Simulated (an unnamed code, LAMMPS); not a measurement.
# Glassy B2O3 (100 atoms): a short ab initio trajectory, part 3 of 3

Aim: follow glassy B2O3 (100 atoms) for a short time with forces from DFT, then look at structure and electrons in the last frame.

unnamed code; Kohn-Sham DFT, PBE, PAW (set soft_2), plane waves.

The cell: 40 B and 60 O. The quench rate of 100 K/ps far exceeds what a furnace or splat quench reaches. The starting topology of bonds comes from the classical model. The Brillouin zone is sampled at Γ only, in a cell whose shortest periodic width is 10 Å.

So far, density (g/cm³): step 5 (distances and neighbours late in the run) 2.04.

## 6. Single point at the last frame

The last frame is solved again with fuller output, to read the electronic structure of a thermally displaced geometry.

input.yaml reads:

```yaml
crystal:
  lattice:
    - [10.42109, 0.0, 0.0]
    - [0.0, 10.42109, 0.0]
    - [0.0, 0.0, 10.42109]
  atoms:
    - { symbol: B, position: [0.58044, 0.41302, 0.64981] }
    - { symbol: B, position: [0.3994, 0.39568, 0.78307] }
    - { symbol: B, position: [0.30984, 0.8839, 0.78497] }
    - { symbol: B, position: [0.27905, 0.62135, 0.80625] }
    - { symbol: B, position: [0.01725, 0.32217, 0.6211] }
    - { symbol: B, position: [0.36164, 0.84829, 0.06876] }
    - { symbol: B, position: [0.5746, 0.45662, 0.18958] }
    - { symbol: B, position: [0.77277, 0.3275, 0.52251] }
    - { symbol: B, position: [0.48669, 0.63078, 0.63418] }
    - { symbol: B, position: [0.98654, 0.98291, 0.23481] }
    - { symbol: B, position: [0.07738, 0.56807, 0.16816] }
    - { symbol: B, position: [0.56213, 0.74769, 0.83708] }
    - { symbol: B, position: [0.74271, 0.46691, 0.34953] }
    - { symbol: B, position: [0.25736, 0.24727, 0.58924] }
    - { symbol: B, position: [0.05488, 0.53952, 0.7238] }
    - { symbol: B, position: [0.81895, 0.79728, 0.06562] }
    - { symbol: B, position: [0.99193, 0.19795, 0.10099] }
    - { symbol: B, position: [0.49323, 0.64254, 0.03461] }
    - { symbol: B, position: [0.90297, 0.98464, 0.47453] }
    - { symbol: B, position: [0.79898, 0.68356, 0.45456] }
    - { symbol: B, position: [0.54112, 0.96932, 0.93556] }
    - { symbol: B, position: [0.11497, 0.03733, 0.85332] }
    - { symbol: B, position: [0.36921, 0.37058, 0.4259] }
    - { symbol: B, position: [0.29701, 0.73354, 0.48528] }
    - { symbol: B, position: [0.69443, 0.04038, 0.62867] }
    - { symbol: B, position: [0.43622, 0.04793, 0.63458] }
    - { symbol: B, position: [0.51931, 0.01159, 0.31108] }
    - { symbol: B, position: [0.27748, 0.06595, 0.32782] }
    - { symbol: B, position: [0.21869, 0.21842, 0.13876] }
    - { symbol: B, position: [0.88092, 0.73013, 0.67588] }
    - { symbol: B, position: [0.82277, 0.32695, 0.95758] }
    - { symbol: B, position: [0.2449, 0.23655, 0.91771] }
    - { symbol: B, position: [0.69056, 0.82697, 0.27014] }
    - { symbol: B, position: [0.90901, 0.90038, 0.86324] }
    - { symbol: B, position: [0.69032, 0.15202, 0.84527] }
    - { symbol: B, position: [0.24482, 0.55639, 0.3365] }
    - { symbol: B, position: [0.53987, 0.243, 0.29145] }
    - { symbol: B, position: [0.12872, 0.80688, 0.13691] }
    - { symbol: B, position: [0.88028, 0.55059, 0.04011] }
    - { symbol: B, position: [0.13365, 0.9316, 0.48042] }
    - { symbol: O, position: [0.13182, 0.52179, 0.27442] }
    - { symbol: O, position: [0.30159, 0.21256, 0.03771] }
    - { symbol: O, position: [0.73702, 0.33828, 0.38813] }
    - { symbol: O, position: [0.34824, 0.14815, 0.60756] }
    - { symbol: O, position: [0.82406, 0.46223, 0.95406] }
    - { symbol: O, position: [0.03423, 0.41085, 0.71231] }
    - { symbol: O, position: [0.59186, 0.88204, 0.85609] }
    - { symbol: O, position: [0.39119, 0.00864, 0.3509] }
    - { symbol: O, position: [0.82231, 0.54901, 0.4297] }
    - { symbol: O, position: [0.81965, 0.74714, 0.56243] }
    - { symbol: O, position: [0.50681, 0.53104, 0.09928] }
    - { symbol: O, position: [0.32041, 0.74467, 0.80446] }
    - { symbol: O, position: [0.12064, 0.67875, 0.09135] }
    - { symbol: O, position: [0.34165, 0.47272, 0.35264] }
    - { symbol: O, position: [0.12064, 0.23563, 0.59632] }
    - { symbol: O, position: [0.43775, 0.94637, 0.00579] }
    - { symbol: O, position: [0.60187, 0.08992, 0.92475] }
    - { symbol: O, position: [0.53711, 0.33622, 0.19909] }
    - { symbol: O, position: [0.74353, 0.08242, 0.74759] }
    - { symbol: O, position: [0.5839, 0.12175, 0.26774] }
    - { symbol: O, position: [0.6789, 0.5216, 0.25145] }
    - { symbol: O, position: [0.56316, 0.66258, 0.93343] }
    - { symbol: O, position: [0.87985, 0.24174, 0.04086] }
    - { symbol: O, position: [0.57827, 0.89673, 0.30351] }
    - { symbol: O, position: [0.56918, 0.71241, 0.7116] }
    - { symbol: O, position: [0.51168, 0.35058, 0.7476] }
    - { symbol: O, position: [0.22601, 0.83874, 0.53101] }
    - { symbol: O, position: [0.67803, 0.33522, 0.60581] }
    - { symbol: O, position: [0.16512, 0.02414, 0.37935] }
    - { symbol: O, position: [0.88311, 0.79863, 0.78443] }
    - { symbol: O, position: [0.85549, 0.89894, 0.9857] }
    - { symbol: O, position: [0.98779, 0.00506, 0.83408] }
    - { symbol: O, position: [0.89737, 0.30062, 0.55498] }
    - { symbol: O, position: [0.91067, 0.98677, 0.34251] }
    - { symbol: O, position: [0.02307, 0.86169, 0.18951] }
    - { symbol: O, position: [0.27365, 0.17242, 0.25129] }
    - { symbol: O, position: [0.55647, 0.04162, 0.59444] }
    - { symbol: O, position: [0.40539, 0.72659, 0.08758] }
    [... 16 atom lines left out ...]
    - { symbol: O, position: [0.37765, 0.52904, 0.76956] }
    - { symbol: O, position: [0.15576, 0.57268, 0.80916] }
    - { symbol: O, position: [0.46736, 0.28947, 0.39625] }
    - { symbol: O, position: [0.71565, 0.82824, 0.14437] }
    - { symbol: O, position: [0.39426, 0.6914, 0.56109] }
    - { symbol: O, position: [0.96704, 0.51135, 0.13148] }
kpoints:
  mp_grid: { grid: [1, 1, 1] }
hamiltonian:
  xc: pbe
scf:
  occupations: { method: fixed }
output:
  forces: true
  stress: true
  populations: true
  dos:
    method: { smearing: { sigma: 0.08 } }
    de: 0.1
    projected: { site_lists: { B: [B], O: [O] } }
  eigenvalues: true
  write_density: true
  write_potential: true
  volumetric_format: npy
```

On the command line:

```bash
$ dft run input.yaml --threads 4 --pin off --max-ram 8192MiB --backend cpu --events-out ev --progress --plain --runs-dir out
```

Numbers of over 12 decimals in the logs are rounded to 6 here.

Output:

```text
[...]
Crystal: 100 atoms, lattice volume = 1131.721 Å³
Basis set: ecut = 420 eV, 22119 PW (Γ), exchange–correlation on 144×144×144 points (8 copies of the dense FFT grid, shifted against one another)
Bands: 340, of which v1, the nominal top of the filled ones, is band 240 counted from 1 (239 counted from 0)
Symmetry: 1 space group operations
[...]
k-points: 1
[...]
SCF iter   1: F=—  HF=-40358.860249 eV  |F-HF|=—  |Δ(HF+E_count)|=         —  Δρ=3.91e-3  dr2=1.45e-1  ethr=1.77e-3  ⟨swp⟩=5.0  Hψ=1183  notcnv=0  defer=96
[...]
SCF iter   9: F=-40358.874064 eV  HF=-40358.874064 eV  |F-HF|=1.34e-8  |Δ(HF+E_count)|=   6.18e-8  Δρ=9.94e-7  dr2=1.20e-8  ethr=2.08e-11  ⟨swp⟩=24.0  Hψ=3113  notcnv=0
SCF 1 converged in 9 iterations: F = -40358.874064 eV  dr2 = 1.20e-8
[...]
SCF converged after 9 iterations
Free energy (F): -40358.874064 eV
[...]
Internal energy: -40358.874064 eV  (E = F + TS)
E sigma→0 (E₀):  -40358.874064 eV
Fermi energy:    1.454123 eV
[...]
--- Forces (eV/Å), atoms counted from 1 ---
  atom   1  B      1.16813994    -3.65736091     0.55758965
  atom   2  B     -2.69287411     0.93667432     1.94060584
  atom   3  B     -0.75135647    -0.99962818    -1.13596703
  atom   4  B     -0.43883287    -0.98974878    -1.63090975
  atom   5  B     -0.80046729    -2.29385146    -1.82365385
  atom   6  B      0.42869851     0.56732450    -0.48182507
  atom   7  B     -0.08272771     2.63365224    -1.74843254
  atom   8  B      1.28425619     0.28492463    -1.46891227
  atom   9  B      1.71658585     0.54293452     0.09679971
  atom  10  B     -0.63996311    -0.55120958    -0.28629637
  atom  11  B     -0.48164680     2.39209089    -1.56878454
  atom  12  B      1.29261750     2.63167113    -1.40255872
  atom  13  B      1.63811258     0.37763580     1.99074550
  atom  14  B     -0.93491414    -2.21697458     0.35353010
[...]
atom  99  O      0.50727518    -0.94780797     0.04637172
  atom 100  O     -0.43334074    -0.56023063    -0.58101719
  max |Σ_I F_I| component: 3.56e-5 eV/Å
--- Stress (GPa, compression-positive) ---
       -4.096412       0.497987      -0.968530
        0.497990      -2.634189       0.329660
       -0.968540       0.329666       1.796009
  P = ⅓ Tr σ = -1.6449 GPa (-16.449 kbar)
--- Band table (eV) ---
[...]
--- Löwdin populations: 100 sites ---
  site symbol       q [e]
     0      B      2.3254
     1      B      2.3309
     2      B      2.3446
[...]
99      O      6.3718
  spilling = 0.009351 (of n_electrons = 480.000000)
```

Wall time 13 s (4 threads of Arm Neoverse V2, shared host); peak memory 1.3 GiB; 50 s of CPU time.

Read from the output:

```yaml
free_energy: -40358.8741 eV
free_energy_per_atom: -403.5887 eV/atom
scf_cycles: 9
pressure: -1.645 GPa
r_m_s_force_component: 1.197 eV/Å
longest_force: 4.395 eV/Å
fermi_energy: 1.454 eV
spacing_of_highest_filled_and_lowest_empty_level: 4.971 eV
spilling_of_the_projection: 0.009351
```

Length of the force by element:

```csv
element,coordination,atoms,mean length of the force (eV/Å),spread,least,most
B,all,40,2.04,0.955,0.175,3.88
O,all,60,1.71,0.934,0.316,4.39
```

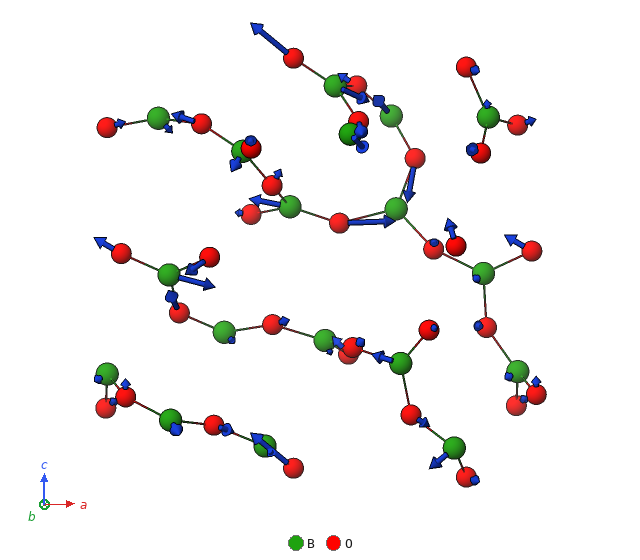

Forces as arrows; the longest in the cell is 4.39 eV/Å. Drawn is a slice 4 Å thick, seen along the normal of the ac plane. Bonds to atoms that aren't drawn are left out.

Löwdin charges by element (they lack the spilled electrons, 0.045 e an atom on average):

```
element  coordination  atoms  mean charge (e)  spread   least    most
      B           all     40            0.677  0.0157   0.641   0.719
      O           all     60           -0.377  0.0202  -0.443  -0.335
```

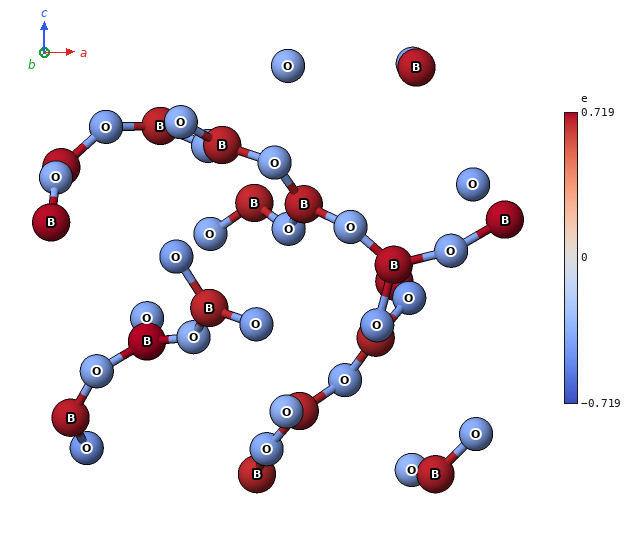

Atoms coloured by Löwdin charge. Drawn is a slice 4 Å thick, seen along the normal of the ac plane. Bonds to atoms that aren't drawn are left out.

Density of states as counts of states in windows of 1 eV (from the Fermi level), total and the larger projections:

```
from (eV)  to (eV)  total   O p  B p   O s
      -18      -17   21.0   0.3  5.4  14.8
      -17      -10    0.0   0.0  0.0   0.0
      -10       -9   19.4  14.1  1.2   0.2
       -9       -8   22.4  15.8  2.7   0.3
       -8       -7   33.0  22.6  7.4   0.4
       -7       -6   35.0  23.8  9.4   0.3
       -6       -5   15.2  10.3  4.3   0.2
       -5       -4   24.8  17.1  6.4   0.8
       -4       -3   40.0  30.6  7.4   1.6
       -3       -2   49.2  42.3  4.6   1.8
       -2       -1   73.8  69.4  2.3   1.3
       -1        0   45.4  43.8  0.7   0.5
        0        1    1.7   1.6  0.0   0.0
        1        4    0.0   0.0  0.0   0.0
        4        5    0.8   0.1  0.5   0.0
```

The curve was stored every 0.10 eV, coarse against its broadening of 0.08 eV, so these counts are rough.

With fixed occupations the program's Fermi level is the highest filled level; weight inside the gap is the broadening of levels at its edges.

Between -21 and -18 eV lie 99 more states.

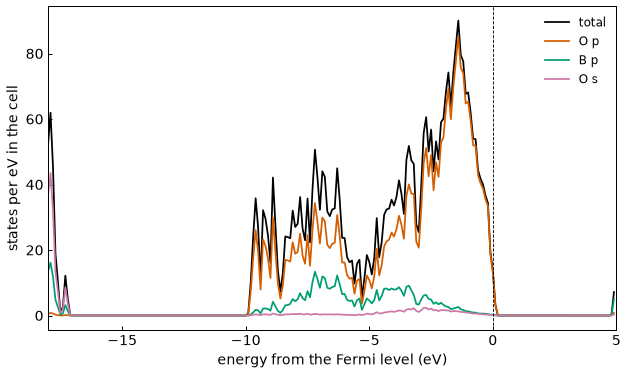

Total and projected density of states, with the broadening of the input.

The levels nearest the highest filled one (over half full), pooled over k-points and spins:

```
level less the highest filled one (eV)  occupation
                                -0.356           2
                                -0.291           2
                                -0.250           2
                                -0.190           2
                                -0.138           2
                                     0           2
                                  4.97           0
                                  5.36           0
                                  5.39           0
                                  5.51           0
                                  5.81           0
                                  5.86           0
```

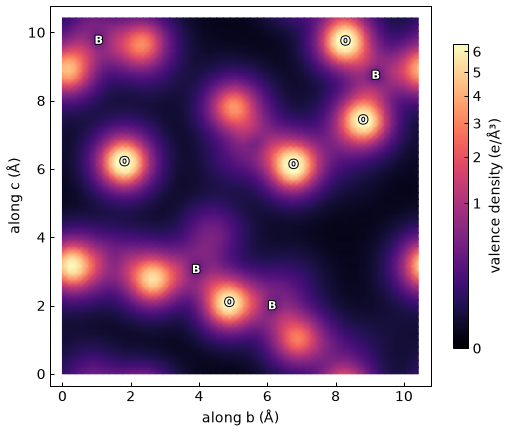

Valence density in the bc plane at fractional x = 0.556, with atoms of B and O within 0.2 Å of it. It is the smooth field of the valence electrons, not physical close to the nuclei. The map starts off the cell's origin, so that atoms lie inside it. The colour scale is stretched toward low values.

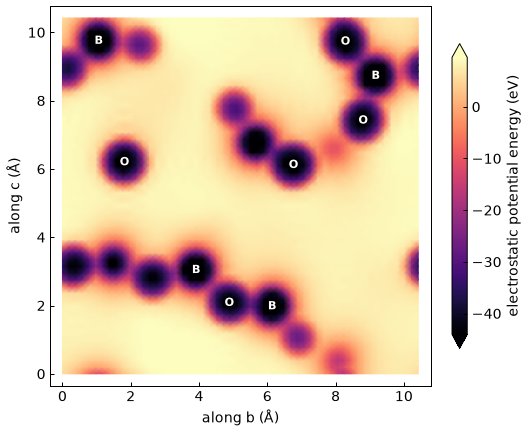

Electrostatic potential energy in the bc plane at fractional x = 0.556, with atoms of B and O within 0.2 Å of it. With pseudopotentials it is smooth inside the atoms' cores, unlike the true potential. The map starts off the cell's origin, so that atoms lie inside it.

Mean Löwdin charges: B +0.68, O -0.38 e (they miss 0.94 % of the electrons, so they add up to more than the cell's charge). The largest share in the top eV of filled states is O p (97 % of the projected weight), and in the lowest eV of empty states B p (73 % of the projected weight).

Local excerpt of 8 atoms (numbers count through the whole input) about O56, which bears the longest force; x, y, z are measured from there.

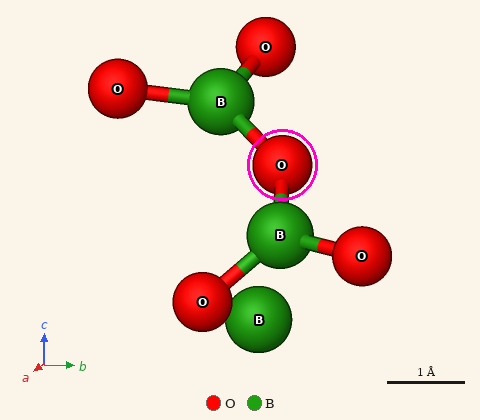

The atoms of the table, within 2.7 Å (arrows a, b, c point along x, y, z); some may hide others; the central atom is ringed.

| atom | x | y | z | distance (Å) | bonds | Löwdin charge (e) | Fx | Fy | Fz (eV/Å) |
| --- | --- | --- | --- | --- | --- | --- | --- | --- | --- |
| O56 | 0.00 | 0.00 | 0.00 | 0.00 | 2 | -0.38 | -3.27 | -1.04 | 2.74 |
| B21 | 1.08 | 0.24 | -0.73 | 1.32 | 3 | 0.64 | 2.47 | 1.57 | -1.25 |
| B6 | -0.79 | -1.02 | 0.66 | 1.45 | 3 | 0.68 | 0.43 | 0.57 | -0.48 |
| O47 | 1.61 | -0.67 | -1.56 | 2.34 | 2 | -0.39 | 0.02 | -3.21 | -0.69 |
| O57 | 1.71 | 1.50 | -0.84 | 2.42 | 2 | -0.40 | -1.04 | 0.34 | 0.67 |
| O78 | -0.34 | -2.29 | 0.85 | 2.47 | 2 | -0.38 | -0.33 | 0.38 | -0.16 |
| O79 | -2.07 | -0.74 | 1.17 | 2.49 | 2 | -0.39 | 1.35 | 1.09 | -0.56 |
| B3 | -1.33 | -0.65 | -2.30 | 2.74 | 3 | 0.66 | -0.75 | -1.00 | -1.14 |

The column of bonds counts only the pairs O-B within 1.82 Å; other neighbours, such as metal atoms beside each other in a compound, aren't counted, and periodic images can show an atom twice.

## 7. Summary of results

```
mean temperature, second half                    : 578.3 K
temperature swing, second half                   : 33.88 K
free energy per atom                             : -403.5887 eV/atom
pressure                                         : -1.645 GPa
r.m.s. force component                           : 1.197 eV/Å
gap (highest filled to lowest empty level) : 4.971 eV
wall time of the 3 DFT runs                      : 34 min
```

Over the second half of 374 fs the temperature averages 578 K with swings of 34 K r.m.s. The run spans 0.37 ps, too short for its means to be equilibrium values. With the cutoffs above, all B atoms have 3 and all O atoms have 2 bonded neighbours. 100 % of the oxygens bridge two formers (B) and 0 % are non-bridging. The highest filled and lowest empty levels differ by 4.97 eV (at Γ alone); a semilocal functional tends to put such gaps too low. In a disordered cell it changes from sample to sample, and tail or defect levels can set it.

Caveats: The starting topology of bonds comes from the classical model; DFT moved the atoms only locally, and no bond changed. The stress is far from hydrostatic: its diagonal is -4.1, -2.6, 1.8 GPa, compression counted positive. The pressure of -1.6 GPa is that of one thermal frame at a volume set beforehand, without the kinetic term.

Calculation beside experiment:

| quantity | measured | this cell | difference | method of the measurement |
| --- | --- | --- | --- | --- |
| nearest B–O distance | 1.35 Å | 1.39 Å | +2.6 % | in situ X-ray diffraction |

The cell differs from the measured distances by up to 2.6 %. Distances of this cell are positions of the first main peak of g(r), or bond means where the peak is narrow; means over all bonds within a cutoff lie farther out for broad shells. The network comes from the model that made the cell; DFT moved the atoms only locally, and no bond changed.

[Logs are printed without paths, hosts, clocks, repeated set-up lines and the standing remarks that a program may print on its own settings, such as how far it seeks lower states.]

[Hosts, paths, dates, database ids (printed as entryN), source tags and the programs' standing remarks are cut or masked in the printed files.]
